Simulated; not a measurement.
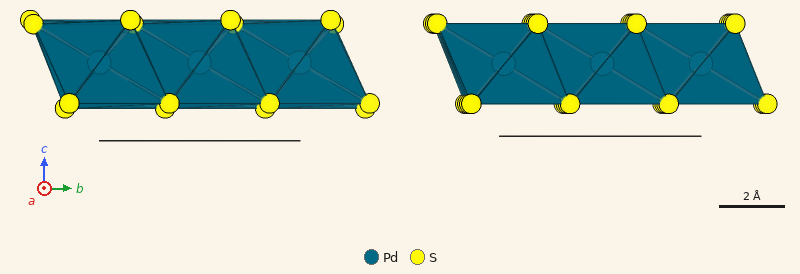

Two geometries of a free-standing layer of PdS2 (a generated structure, set up in P1) (coarse preliminary run), drawn at one scale. One is the start of a relaxation, the other its converged end. Style: polyhedral. Shown: the 1 × 2 repeat of the cell, outlined in the plane, without the vacuum, along the a axis.

Level of theory: DFT PBE, scalar-relativistic, plane waves, PAW. Settings: plane-wave cutoff 420 eV; k-point mesh 4 × 4 × 1; occupations gaussian; smearing width 0.1 eV; no spin polarisation; cell and atoms relaxed; force threshold 0.025 eV/Å; at most 60 steps.

Which one is relaxed?

Answer. The right one is the relaxed one. An S atom moves most relative to the cell and the layer's centre: 0.16 Å at 32° to the normal (+c side). By element the largest moves are S 0.16 Å, Pd 0.05 Å. In the plane the drawn cell goes a 7.124 → 7.099 Å (−0.4 %), b 7.266 → 7.124 Å (−2.0 %). Near-neighbour distances that change, for instance: Pd–S 2.565 → 2.397 Å, Pd–S 2.512 → 2.398 Å, Pd–S 2.317 → 2.397 Å, Pd–S 2.456 → 2.398 Å. Among the angles between lasting bonds that change: Pd–S–Pd 89.0° → 95.5°, S–Pd–S 89.5° → 95.5°, Pd–S–Pd 91.3° → 95.5°. Over 3 accepted moves (4 points after the start) the energy falls by 49.6 meV per atom. Largest force component: 1.1 eV/Å at the start, 0.0029 eV/Å at the end. The SCF was repeated once at an unchanged geometry on a basis and grid sized afresh for the cell, which shifted the energy by less than 0.05 meV per atom at most.

Time and hardware: the PBE cell relaxation behind this (6 atoms in its input) took 2.1 min of wall time on one thread of Intel Xeon Platinum 8488C (Sapphire Rapids), with a peak memory of 0.71 GiB. Launch command: `dft run input.yaml --threads 1 --pin off --max-ram 2048MiB --backend cpu --events-out ev --progress --plain --runs-dir out`. The host was shared, and the program was a development build.
